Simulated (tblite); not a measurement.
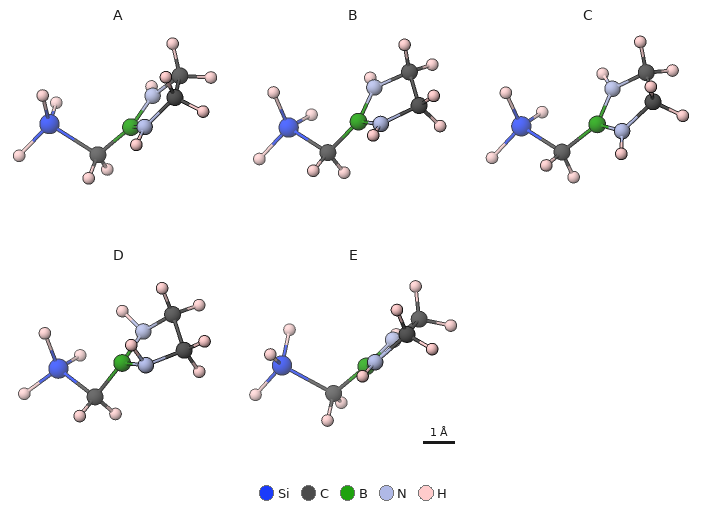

5 geometries from one relaxation of C3H11BN2Si (charge +1, multiplicity 2), in shuffled order. A ball-and-stick model, seen at a tilt.

These are results of GFN2-xTB geometry optimisation, gas phase in tblite, not measurements. 

### Put them in the order of the run, from the start to the converged end.

D, B, C, A, E. They are steps 0, 17, 66, 125, 193, at +2.193 eV, +0.498 eV, +0.071 eV, +0.031 eV relative to the last. The energy falls by 2.193 eV in 193 geometry steps. The largest move after the best rigid fit is that of an H atom, 1.77 Å. Largest moves by element: H 1.77 Å, C 0.74 Å, Si 0.63 Å, N 0.61 Å, B 0.55 Å. Some distances before and after: B–N 1.544 → 1.418 Å, B–N 1.519 → 1.418 Å, C–Si 1.862 → 1.961 Å, B–C 1.603 → 1.554 Å. Bond angles that change, for instance: B–N–H 105.1° → 128.9°, B–N–H 109.9° → 128.9°, B–N–C 100.4° → 113.1°. Among other motions, torsion angles change about C–C by about 50°, C–Si by about 20°.

The GFN2-xTB geometry optimisation behind this (18 atoms in its input) took 5 s (wall time) on one thread of AMD EPYC, with a peak memory of 0.18 GiB. The host was shared with other jobs.
